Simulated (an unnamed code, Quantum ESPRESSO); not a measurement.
# 2H-WSeTe, 1 layer: the energy at a withheld member of a series

**Set-up.** Quantum ESPRESSO 7.5, PBE, GBRV ultrasoft. Cell and atoms are first relaxed; each strained cell is then held and the atoms relax in it. A periodic run with 15 Å of vacuum in the starting cell and a dipole correction gives the vacuum levels, and bands follow along a path. The bands are repeated with spin-orbit coupling and fully relativistic files. The series steps biaxial strain. Energies count from the lowest.

```
biaxial strain  energy (eV)
          -4 %       0.1412
          -3 %       0.0786
          -2 %       0.0350
          -1 %       0.0092
           0 %       0.0000
           2 %       0.0271
           3 %       0.0617
           4 %       0.1092
```

To predict: What is the energy at 1 %?

**Worked estimate.** The rows at 0 % and 2 % give a slope of (0.0271 − (0.0000))/(2 − (0)) = 0.01355, so a straight line gives 0.0135 eV. A parabola through these and the row at -1 % gives 0.0060 eV.

**The withheld run.** 0.0062 eV. The line misses by +0.0073 and the parabola by −0.0002 eV. The parabola does better.

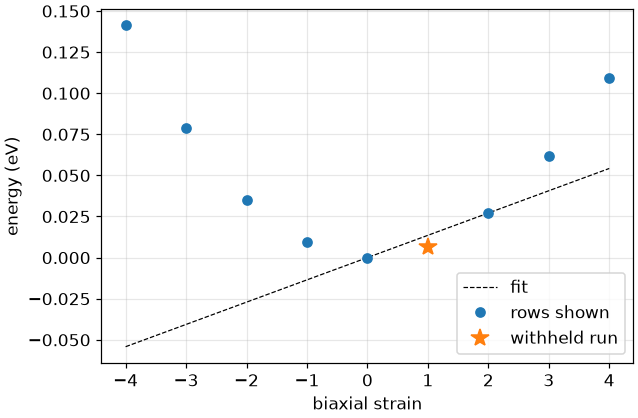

The rows shown, the fit and the withheld run.

Caveats: Semilocal gaps are too small; the 1×1 cell can't ripple over many cells under compression as a free sheet would. These values are without spin-orbit coupling.

Measured cost of this study's runs, whether or not they are used above (TeWSe, 3 atoms), all on 4 MPI ranks of Arm Neoverse V2, shared host:

| program | run | level | k-mesh | cutoff | runs | wall time |
| --- | --- | --- | --- | --- | --- | --- |
| Quantum ESPRESSO's pw.x | relaxation of atoms | PBE | 12×12×1 | 50 Ry | 9 | 22 to 95 s each |
| Quantum ESPRESSO's pw.x | SCF | PBE | 12×12×1 | 40 Ry | 9 | 33 to 49 s each |
| Quantum ESPRESSO's pp.x | post-processing | PBE | – | – | 9 | 1 to 1.1 s each |
| Quantum ESPRESSO's pw.x | bands at fixed density | PBE | – | 40 Ry | 9 | 17 to 24 s each |
| Quantum ESPRESSO's pw.x | SCF | PBE, spin-orbit | 6×6×1 | 78 Ry | 9 | 62 to 74 s each |
| Quantum ESPRESSO's pw.x | bands at fixed density | PBE, spin-orbit | – | 78 Ry | 9 | 2.6 to 2.9 min each |

Each time is that of one step. Some steps read the files of earlier runs, which need not all be listed here.

[Logs are printed without paths, hosts, clocks, repeated set-up lines and the standing remarks that a program may print on its own settings, such as how far it seeks lower states.]
